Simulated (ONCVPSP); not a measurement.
# Os: pseudopotential generation

System: osmium (Os, Z = 76), core [Kr] 4d10 4f14, reference valence 5s2 5p6 5d6 6s2, valence charge 16.
Method: ONCV potential, PBEsol, scalar-relativistic, made with ONCVPSP 4.0.1.

Input file:
```
# ATOM AND REFERENCE CONFIGURATION
# atsym  z   nc   nv     iexc    psfile
  Os 76.00   10    4  -116133      upf
#
#   n    l    f
    1    0    2.00
    2    0    2.00
    2    1    6.00
    3    0    2.00
    3    1    6.00
    3    2   10.00
    4    0    2.00
    4    1    6.00
    4    2   10.00
    4    3   14.00
    5    0    2.00
    5    1    6.00
    5    2    6.00
    6    0    2.00
#
# PSEUDOPOTENTIAL AND OPTIMIZATION
# lmax
    3
#
#   l,   rc,      ep,       ncon, nbas, qcut
    0    1.40    0.00    4    8    7.10
    1    1.75    0.00    3    6    8.70
    2    1.75    0.00    4    8    6.30
    3    1.60    0.28    3    8    6.80
#
# LOCAL POTENTIAL
# lloc, lpopt,  rc(5),   dvloc0
    4    4    1.00    9.00
#
# VANDERBILT-KLEINMAN-BYLANDER PROJECTORs
# l, nproj, debl
    0    3    0.70
    1    3    0.30
    2    1    3.90
    3    2    0.60
#
# MODEL CORE CHARGE
# icmod, fcfact, rcfact
    2    0.35    0.90
#
# LOG DERIVATIVE ANALYSIS
# epsh1, epsh2, depsh
   -5.00    5.00    0.04
#
# OUTPUT GRID
# rlmax, drl
    6.00    0.01
#
# TEST CONFIGURATIONS
# ncnf
    4
# nvcnf
#   n    l    f
    4
    5    0    2.00
    5    1    6.00
    5    2    6.00
    6    0    1.00
#
    4
    5    0    2.00
    5    1    6.00
    5    2    6.00
    6    0    0.00
#
    4
    5    0    2.00
    5    1    6.00
    5    2    5.00
    6    0    0.00
#
    4
    5    0    2.00
    5    1    6.00
    5    2    6.50
    6    0    1.50
#
```

Run as:
```bash
oncvpsp.x < Os.dat > Os.out
```

Output (extracts):
```
ONCVPSP  (Optimized Norm-Conservinng Vanderbilt PSeudopotential)
scalar-relativistic version 4.0.1

#   n    l    f        energy (Ha)
    1    0    2.00    -2.7140882E+03
    2    0    2.00    -4.7269285E+02
    2    1    6.00    -4.1160494E+02
    3    0    2.00    -1.0999479E+02
    3    1    6.00    -9.2062085E+01
    3    2   10.00    -7.2032676E+01
    4    0    2.00    -2.3200449E+01
    4    1    6.00    -1.7319025E+01
    4    2   10.00    -1.0021511E+01
    4    3   14.00    -1.9117655E+00
    5    0    2.00    -3.3661930E+00
    5    1    6.00    -1.8691325E+00
    5    2    6.00    -2.3100170E-01
    6    0    2.00    -2.2739592E-01

Reference configufation results
  iterations    27
  all-electron total energy (Ha)   -1.72489087D+04

Begin loop to  construct optimized pseudo wave functions
and semi-local pseudopoentials for all angular momenta

   Wellstate for l =  0  n =  7
     eigenvalue =   0.4726
     asymptotic potential =   0.9726
     half-point radius =  5.5351

Calculating optimized projector #   1

 for l=   0

    Fraction of norm inside rc  0.882505
    Optimizing pswf for qcut=   7.11 a_B^-1,  ecut=  25.30 Ha
    Residual kinetic energy error=  4.41D-04 Ha

    Energy error per electron        Cutoff
         Ha          eV             Ha
         0.01000     0.27211       18.65
         0.00100     0.02721       23.45
         0.00010     0.00272       71.99
         0.00001     0.00027       95.25

Calculating optimized projector #   2

 for l=   0

    Fraction of norm inside rc  0.044236
    Optimizing pswf for qcut=   7.11 a_B^-1,  ecut=  25.30 Ha
    Residual kinetic energy error=  1.78D-04 Ha

    Energy error per electron        Cutoff
         Ha          eV             Ha
         0.01000     0.27211       15.61
         0.00100     0.02721       21.65
         0.00010     0.00272       27.60
         0.00001     0.00027       66.57

Calculating optimized projector #   3

 for l=   0

    Fraction of norm inside rc  0.030672
    Optimizing pswf for qcut=   7.11 a_B^-1,  ecut=  25.30 Ha
    Residual kinetic energy error=  1.70D-04 Ha

    Energy error per electron        Cutoff
         Ha          eV             Ha
         0.01000     0.27211       15.26
         0.00100     0.02721       21.54
         0.00010     0.00272       27.10
         0.00001     0.00027       58.56

WARNING wellstate: negative energy specified for n= 6 l=  1
WARNING scattering state with energy  0.25000000
WARNING will be used for the first projector

   Wellstate for l =  1  n =  6
     eigenvalue =   0.2500
     asymptotic potential =   0.7500
     half-point radius =  3.4054

   Wellstate for l =  1  n =  7
     eigenvalue =   0.5500
     asymptotic potential =   1.0500
     half-point radius =  6.2778

Calculating optimized projector #   1

 for l=   1

    Fraction of norm inside rc  0.916227
    Optimizing pswf for qcut=   8.69 a_B^-1,  ecut=  37.76 Ha
    Residual kinetic energy error=  2.06D-07 Ha

    Energy error per electron        Cutoff
         Ha          eV             Ha
         0.01000     0.27211        9.89
         0.00100     0.02721       22.19
         0.00010     0.00272       28.10
         0.00001     0.00027       32.25

Calculating optimized projector #   2

 for l=   1

    Fraction of norm inside rc  0.090477
    Optimizing pswf for qcut=   8.69 a_B^-1,  ecut=  37.76 Ha
    Residual kinetic energy error=  1.24D-07 Ha

    Energy error per electron        Cutoff
         Ha          eV             Ha
         0.01000     0.27211        8.68
         0.00100     0.02721       19.35
         0.00010     0.00272       26.55
         0.00001     0.00027       31.26

Calculating optimized projector #   3

 for l=   1

    Fraction of norm inside rc  0.043315
    Optimizing pswf for qcut=   8.69 a_B^-1,  ecut=  37.76 Ha
    Residual kinetic energy error=  6.92D-08 Ha

    Energy error per electron        Cutoff
         Ha          eV             Ha
         0.01000     0.27211        7.80
         0.00100     0.02721       14.70
         0.00010     0.00272       25.08
         0.00001     0.00027       30.17

Calculating optimized projector #   1

 for l=   2

    Fraction of norm inside rc  0.557022
    Optimizing pswf for qcut=   6.31 a_B^-1,  ecut=  19.91 Ha
    Residual kinetic energy error=  6.47D-05 Ha

    Energy error per electron        Cutoff
         Ha          eV             Ha
         0.01000     0.27211       12.65
         0.00100     0.02721       16.21
         0.00010     0.00272       19.54
         0.00001     0.00027       42.17

   Wellstate for l =  3  n =  5
     eigenvalue =   0.2800
     asymptotic potential =   0.7800
     half-point radius = 10.1704

   Wellstate for l =  3  n =  6
     eigenvalue =   0.8800
     asymptotic potential =   1.3800
     half-point radius =  6.6141

Calculating optimized projector #   1

 for l=   3

    Fraction of norm inside rc  0.001566
    Optimizing pswf for qcut=   6.80 a_B^-1,  ecut=  23.10 Ha
    Residual kinetic energy error=  7.67D-06 Ha

    Energy error per electron        Cutoff
         Ha          eV             Ha
         0.01000     0.27211        1.28
         0.00100     0.02721        5.53
         0.00010     0.00272       14.94
         0.00001     0.00027       22.35

Calculating optimized projector #   2

 for l=   3

    Fraction of norm inside rc  0.034586
    Optimizing pswf for qcut=   6.80 a_B^-1,  ecut=  23.10 Ha
    Residual kinetic energy error=  2.34D-03 Ha

    Energy error per electron        Cutoff
         Ha          eV             Ha
         0.01000     0.27211        7.80
         0.00100     0.02721       31.37
         0.00010     0.00272      140.96
         0.00001     0.00027      258.86

Construct Vanderbilt / Kleinmman-Bylander projectors

B matrix Hermiticity error, ll=   0
   1   2    4.9570E-04
   1   3   -5.0893E-04
   2   3    3.0166E-05

  Orthonormal projector coefficients -1.9312E+02  9.8214E+00  2.2240E+00

B matrix Hermiticity error, ll=   1
   1   2    3.2694E-04
   1   3   -2.5441E-04
   2   3    1.3948E-05

  Orthonormal projector coefficients  6.5040E+00  2.4680E+00  2.3191E-01

B matrix Hermiticity error, ll=   3
   1   2    2.0062E-06

  Orthonormal projector coefficients -2.1664E+01  8.6528E-01

Model core correction analysis
  based on d2Exc/dn_idn_j

d2excae - all-electron derivatives

   -2.844130D-02   -2.478519D-02   -1.182404D-02   -1.697270D-03
   -2.478524D-02   -2.455529D-02   -1.508148D-02   -2.602285D-03
   -1.182412D-02   -1.508152D-02   -1.744185D-02   -1.121061D-02
   -1.697265D-03   -2.602180D-03   -1.120894D-02   -2.366008D-02

d2excps - pseudofunction derivatives with no core correction

   -4.513962D-02   -3.579067D-02   -1.524743D-02   -3.075642D-03
   -3.579174D-02   -3.178162D-02   -1.744317D-02   -3.510531D-03
   -1.524793D-02   -1.744334D-02   -1.844345D-02   -1.145761D-02
   -3.075840D-03   -3.510478D-03   -1.145594D-02   -2.379129D-02

rms 2nd derivative error    6.197317E-03

amplitude prefactor, scale prefactor
    7.4138    1.2439

d2excps - pseudofunction derivatives with core correction

   -2.816618D-02   -2.479685D-02   -1.239394D-02   -1.742355D-03
   -2.479687D-02   -2.429800D-02   -1.544447D-02   -2.700439D-03
   -1.239401D-02   -1.544449D-02   -1.793377D-02   -1.127818D-02
   -1.742345D-03   -2.700335D-03   -1.127650D-02   -2.367837D-02

rms 2nd derivative error    2.883167E-04

Pseudoatom total energy  -92.256135

Diagnostic tests using Vanderbilt-Kleinman-Bylander pseudopotentials
  1 or more projectors used as specified by nproj input data

   l    rcore       rmatch      e in        delta e   norm test  slope test

   0   1.4015702   1.4441250  -3.3661930  -0.0000018   1.0002463   1.0002509
   0   1.4015702   1.4441250  -0.2273959   0.0000096   1.0000811   1.0000689
   0   1.4015702   1.4441250   0.4726041   0.0000601   1.0005406   1.0005406

   1   1.7592928   1.8127088  -1.8691325  -0.0000021   1.0001842   1.0001871
   1   1.7592928   1.8127088   0.2500000   0.0000383   1.0003331   1.0003331
   1   1.7592928   1.8127088   0.5500000   0.0000464   1.0003271   1.0003271

   2   1.7592928   1.8127088  -0.2310017  -0.0000007   1.0000007   1.0000081

   3   1.6083050   1.6571367   0.2800000  -0.0007583   1.0022165   1.0022165
run_diag: lschvkbbe ERROR   2   4   3  60  8.80000005E-01  7.42000004E-01
   3   1.6083050   1.6571367   0.8800000  -0.1380000   0.3681951   0.3296834

 Testing for bound ghosts
   n   l    E NL Schr. Eq   E Basis Diag.   E Cutoff

       0                     -109.829906    178.21  WARNING - GHOST(-)
   1   0       -3.366195       -3.366192    178.21
   2   0       -0.227386       -0.110608    178.21

   2   1       -1.869135       -1.869071     72.40

   3   2       -0.231002       -0.227307     83.29

       3                       -0.626158    148.62  WARNING - GHOST(-)

 Testing for highly-localized positive-energy ghosts
       l    <radius>/rc     E Basis Diag.   E Cutoff

       0        0.270066       27.479139    178.21  WARNING - GHOST(+)

Test configuration 0

   n   l     f        eae           eps        diff
   1   0  2.0000-2714.08824942
   2   0  2.0000 -472.69284873
   2   1  6.0000 -411.60494081
   3   0  2.0000 -109.99478727
   3   1  6.0000  -92.06208507
   3   2 10.0000  -72.03267607
   4   0  2.0000  -23.20044931
   4   1  6.0000  -17.31902489
   4   2 10.0000  -10.02151131
   4   3 14.0000   -1.91176550
   5   0  2.0000   -3.36619298   -3.36619483   -1.85D-06
   5   1  6.0000   -1.86913249   -1.86913459   -2.10D-06
   5   2  6.0000   -0.23100170   -0.23100237   -6.77D-07
   6   0  2.0000   -0.22739592   -0.22738632    9.60D-06

    Total energies and differences
      AE_ref= -1.72489087D+04  AE_tst= -1.72489087D+04  dif=  0.00D+00
      PS_ref= -9.22561354D+01  PS_tst= -9.22561354D+01  dif= -7.53D-13
      PSP excitation error=  7.53D-13

Test configuration 1

   n   l     f        eae           eps        diff
   1   0  2.0000-2714.38579469
   2   0  2.0000 -472.98815390
   2   1  6.0000 -411.90030764
   3   0  2.0000 -110.29047731
   3   1  6.0000  -92.35777797
   3   2 10.0000  -72.32819008
   4   0  2.0000  -23.49634127
   4   1  6.0000  -17.61488609
   4   2 10.0000  -10.31726651
   4   3 14.0000   -2.20752233
   5   0  2.0000   -3.66254176   -3.66316014   -6.18D-04
   5   1  6.0000   -2.16648932   -2.16671613   -2.27D-04
   5   2  6.0000   -0.52123334   -0.52117673    5.66D-05
   6   0  1.0000   -0.48468018   -0.48472835   -4.82D-05

    Total energies and differences
      AE_ref= -1.72489087D+04  AE_tst= -1.72485550D+04  dif=  3.54D-01
      PS_ref= -9.22561354D+01  PS_tst= -9.19023037D+01  dif=  3.54D-01
      PSP excitation error= -1.43D-04

Test configuration 2

   n   l     f        eae           eps        diff
   1   0  2.0000-2714.72317134
   2   0  2.0000 -473.32248145
   2   1  6.0000 -412.23472805
   3   0  2.0000 -110.62501229
   3   1  6.0000  -92.69231756
   3   2 10.0000  -72.66253363
   4   0  2.0000  -23.83101156
   4   1  6.0000  -17.94950705
   4   2 10.0000  -10.65173201
   4   3 14.0000   -2.54186363
   5   0  2.0000   -3.99678512   -3.99835672   -1.57D-03
   5   1  6.0000   -2.50101650   -2.50163503   -6.19D-04
   5   2  6.0000   -0.84361046   -0.84346879    1.42D-04

    Total energies and differences
      AE_ref= -1.72489087D+04  AE_tst= -1.72479324D+04  dif=  9.76D-01
      PS_ref= -9.22561354D+01  PS_tst= -9.12794629D+01  dif=  9.77D-01
      PSP excitation error= -4.35D-04

Test configuration 3

   n   l     f        eae           eps        diff
   1   0  2.0000-2715.23058868
   2   0  2.0000 -473.83172286
   2   1  6.0000 -412.74397729
   3   0  2.0000 -111.13164275
   3   1  6.0000  -93.19895102
   3   2 10.0000  -73.16965769
   4   0  2.0000  -24.33659549
   4   1  6.0000  -18.45507724
   4   2 10.0000  -11.15731615
   4   3 14.0000   -3.04646277
   5   0  2.0000   -4.49373108   -4.49560936   -1.88D-03
   5   1  6.0000   -2.98813668   -2.98916123   -1.02D-03
   5   2  5.0000   -1.28683189   -1.28671588    1.16D-04

    Total energies and differences
      AE_ref= -1.72489087D+04  AE_tst= -1.72468712D+04  dif=  2.04D+00
      PS_ref= -9.22561354D+01  PS_tst= -9.02181390D+01  dif=  2.04D+00
      PSP excitation error= -4.77D-04

Test configuration 4

   n   l     f        eae           eps        diff
   1   0  2.0000-2714.04312509
   2   0  2.0000 -472.64567289
   2   1  6.0000 -411.55782409
   3   0  2.0000 -109.94818637
   3   1  6.0000  -92.01548684
   3   2 10.0000  -71.98587868
   4   0  2.0000  -23.15403447
   4   1  6.0000  -17.27257398
   4   2 10.0000   -9.97495785
   4   3 14.0000   -1.86533477
   5   0  2.0000   -3.32128569   -3.32177799   -4.92D-04
   5   1  6.0000   -1.82715796   -1.82732367   -1.66D-04
   5   2  6.5000   -0.20139815   -0.20136782    3.03D-05
   6   0  1.5000   -0.21380582   -0.21384472   -3.89D-05

    Total energies and differences
      AE_ref= -1.72489087D+04  AE_tst= -1.72489065D+04  dif=  2.19D-03
      PS_ref= -9.22561354D+01  PS_tst= -9.22538622D+01  dif=  2.27D-03
      PSP excitation error= -8.69D-05
```

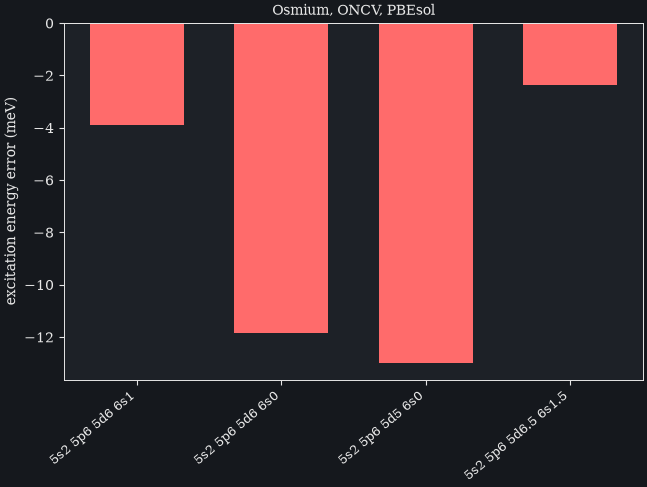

Errors, all-electron minus pseudo, of the energies of valence configurations relative to the unpolarised reference 5s2 5p6 5d6 6s2.

- Worst configuration: 5s2 5p6 5d5 6s0 (charge +3): the error is -13 meV on an all-electron energy of +55.44 eV relative to the reference, or 0.023 %.
- Configurations within 10 meV and within 50 meV: 2 and 4 of 4.
- Errors in meV: 5s2 5p6 5d6 6s1: -3.9; 5s2 5p6 5d6 6s0: -12; 5s2 5p6 5d5 6s0: -13; 5s2 5p6 5d6.5 6s1.5: -2.4. The potential isn't sound: its ghost test gives GHOST(-) flagged for s at -2988.6 eV, f at -17.0 eV; no localised positive-energy state flagged (flags above 300 eV left out).

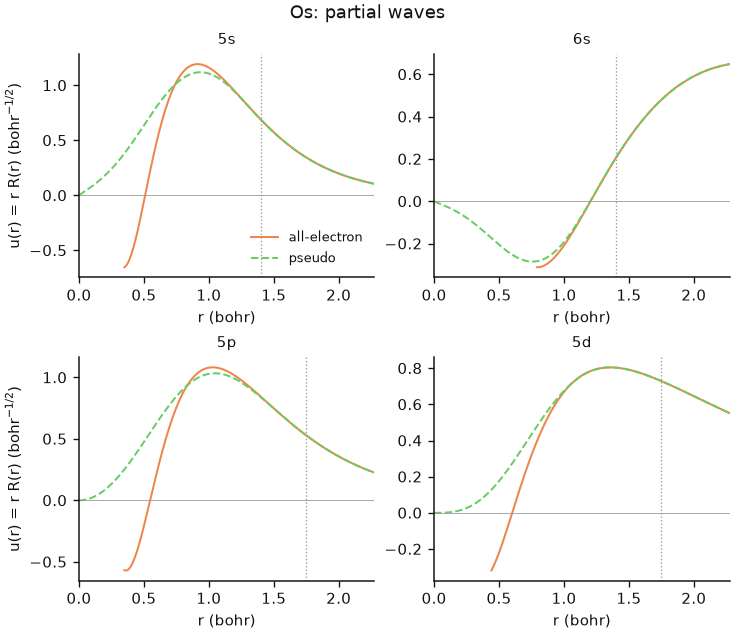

Pseudo-waves (dashed) against the all-electron radial functions (solid). Dotted lines mark the matching radii. The innermost oscillations of some all-electron curves aren't drawn. Pseudo-waves: 5s has no node; 6s has a node at about 1.2 bohr; 5p has no node; 5d has no node. A node in 6s is expected, since a lower shell of the same l is also in the valence and the two must stay orthogonal.

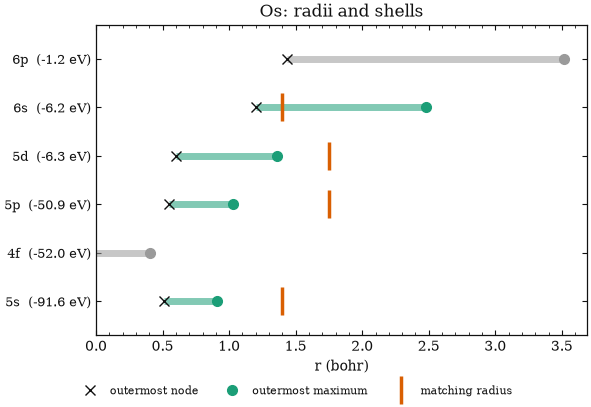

Outer shells of the all-electron reference atom: each bar runs from the outermost node (or the nucleus) to the outermost maximum of u(r); the tick is the radius chosen for the pseudo-wave. Shells without a tick have no pseudo-wave of their own. Levels, nodes and maxima are from ld1.x, scalar-relativistic.

- Radii against the shells: 5s: 1.40 bohr, outside the maximum; 5p: 1.75 bohr, outside the maximum; 5d: 1.75 bohr, outside the maximum; 6s: 1.40 bohr, between node and maximum.

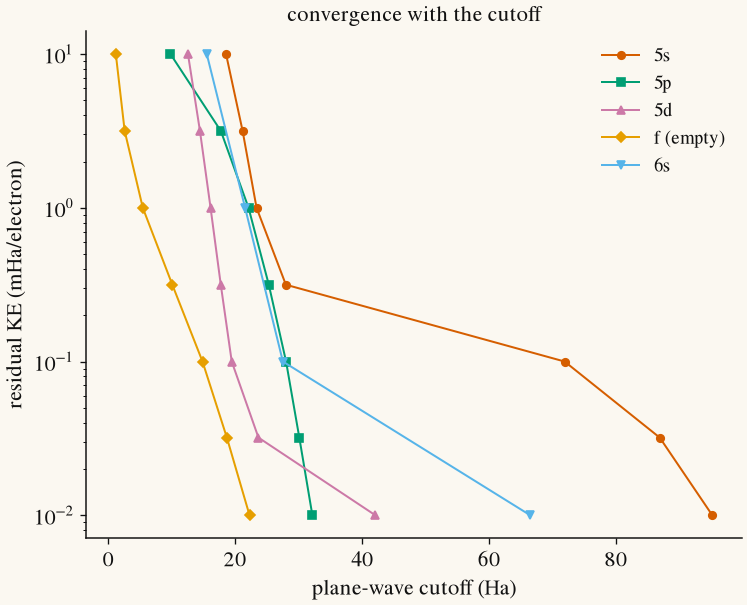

Residual kinetic energy of the pseudo-waves (the first of each channel, and further valence shells) beyond the plane-wave cutoff, as the generator prints it.

- Cutoffs for 1 mHa per electron: 5s: 23 Ha; 5p: 22 Ha; 6s: 22 Ha; 5d: 16 Ha; f (empty): 5.5 Ha.
- Cutoffs for the occupied states: 23 Ha for 1 mHa and 72 Ha for 0.1 mHa per electron. The first is set by 5s.

Key numbers:

- outcome: generated, with a ghost state
- cutoffs needed: 23 Ha and 72 Ha (the cutoffs at which the residual kinetic energy of the hardest occupied pseudo-wave falls to 1 and 0.1 mHa per electron)
- ghost test: GHOST(-) flagged for s at -2988.6 eV, f at -17.0 eV; no localised positive-energy state flagged (flags above 300 eV left out)
- largest excitation error: -13 meV (all-electron minus pseudo) for 5s2 5p6 5d5 6s0, out of 4 test configurations
- rms error of d²Exc/dni dnj: 6.20 mHa without and 0.29 mHa with the model core
- range over which the phases arctan(r R′/R) at the test radius agree within 0.05 rad (a looser test near the poles than one of phase shifts): s: over the whole range computed; p: over the whole range computed; d: up to about 2.9 Ha; f: between about -0.6 and 4.8 Ha
- hardware: 1 CPU thread, shared host
- wall time: 5 s

Notes:

The potential has a bound ghost state, so it can't be used as it stands. Warnings of the program, in the generation or the tests: wellstate: negative energy specified for n= 6 l= 1.
